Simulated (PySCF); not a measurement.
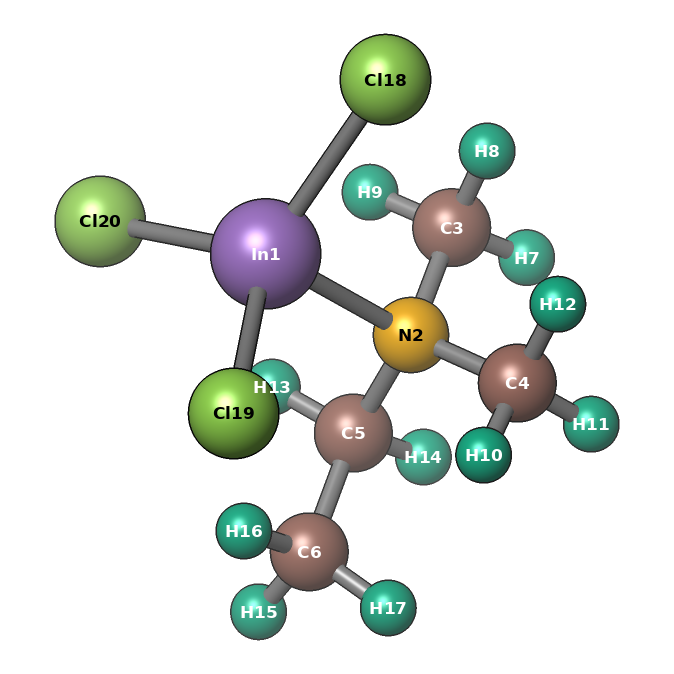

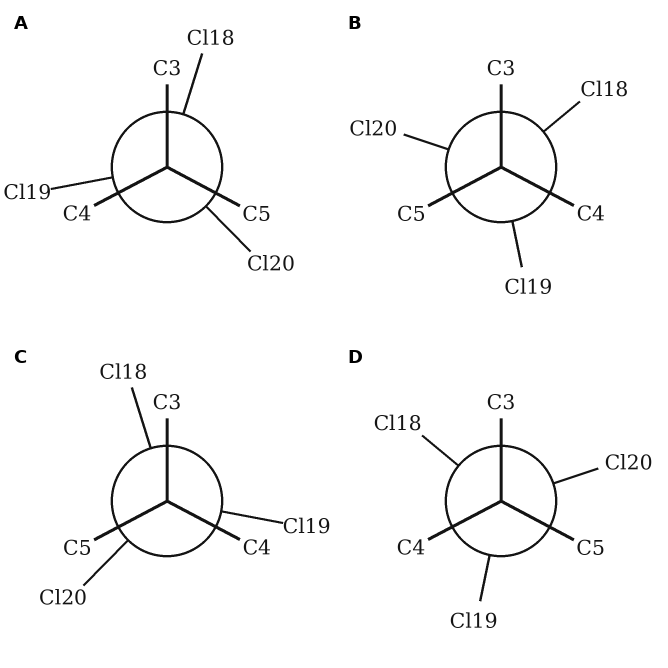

Distant atoms are faded towards the background colour. Bonds that would overlap in a projection are set slightly apart. Computed geometry: PBE0-D3(BJ)/def2-SVP optimisation. No frequency run is at hand to confirm it as a minimum.

### Which Newman projection shows the view along N2–In1, with N2 in front?

D. The torsion angle C3–N2–In1–Cl18 is −50°, synclinal (gauche).

The PBE0-D3(BJ)/def2-SVP geometry optimisation behind this (20 atoms in its input) took 22 min of wall time on one thread of Intel Xeon at 2.5 GHz, with a peak memory of 1.2 GiB. The host was shared with other jobs.
